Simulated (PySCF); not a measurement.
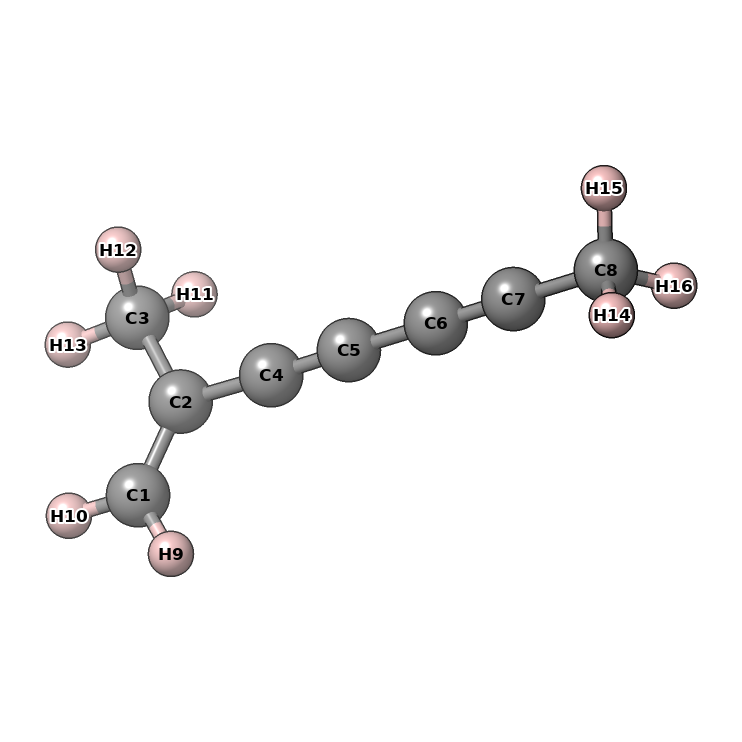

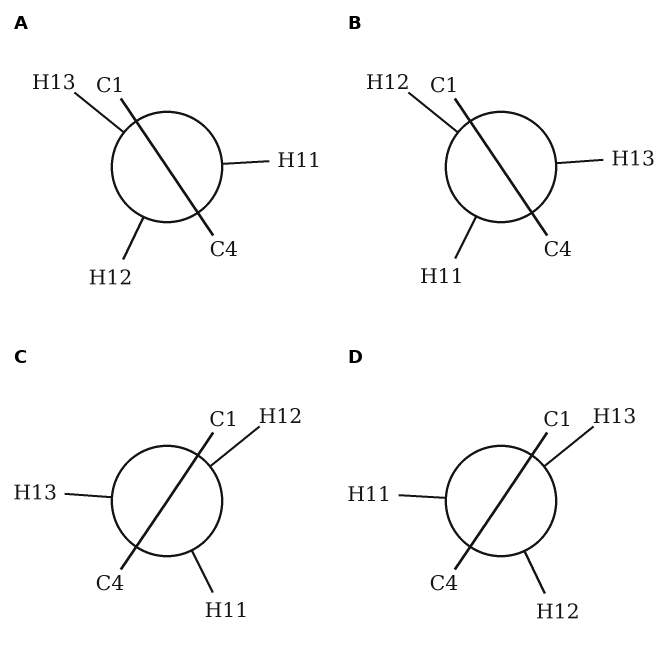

Atoms fade into the background with distance from the viewer. Bonds that would overlap in a projection are set slightly apart. The geometry was computed by an optimisation with GFN2-xTB. No frequency run is at hand to confirm it as a minimum.

Which Newman projection shows the view along C2–C3, with C2 in front?

D. The torsion angle C1–C2–C3–H11 is −121°, anticlinal.

Timing: the PBE0/pcSseg-1 NMR shielding run behind this (16 atoms in its input) needed 27 s (wall time) on one thread of Intel Xeon Platinum 8488C, with a peak memory of 0.8 GiB. The host was shared with other jobs.
